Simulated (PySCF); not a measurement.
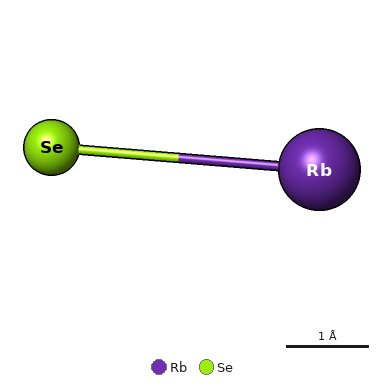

A diatomic species, drawn at its CCSD/3-21G (UHF) bond length. The species is neutral and a spin doublet. Singly occupied orbitals: π↑. Program: PySCF 2.14.0; non-relativistic.

Give the equilibrium distance, the harmonic wavenumber and the dissociation energy to ground-configuration atoms with CCSD(T)/3-21G (UHF); CCSD/3-21G (UHF); LC-wPBE/3-21G (UKS); M06-2X/3-21G (UKS); M06-L/3-21G (UKS); MP2/3-21G (UHF); SCS-MP2/3-21G (UHF).

The species is RbSe.

| level | r_e (Å) | ω_e (cm⁻¹) | D_e (eV) |
| --- | --- | --- | --- |
| CCSD(T)/3-21G (UHF) | 3.347 | 126 | 1.38 |
| CCSD/3-21G (UHF) | 3.344 | 127 | 1.36 |
| LC-wPBE/3-21G (UKS) | 3.222 | 139 | 1.97 |
| M06-2X/3-21G (UKS) | 3.239 | 140 | 2.08 |
| M06-L/3-21G (UKS) | 3.276 | 136 | 2.60 |
| MP2/3-21G (UHF) | 3.334 | 129 | 1.30 |
| SCS-MP2/3-21G (UHF) | 3.335 | 129 | 1.31 |
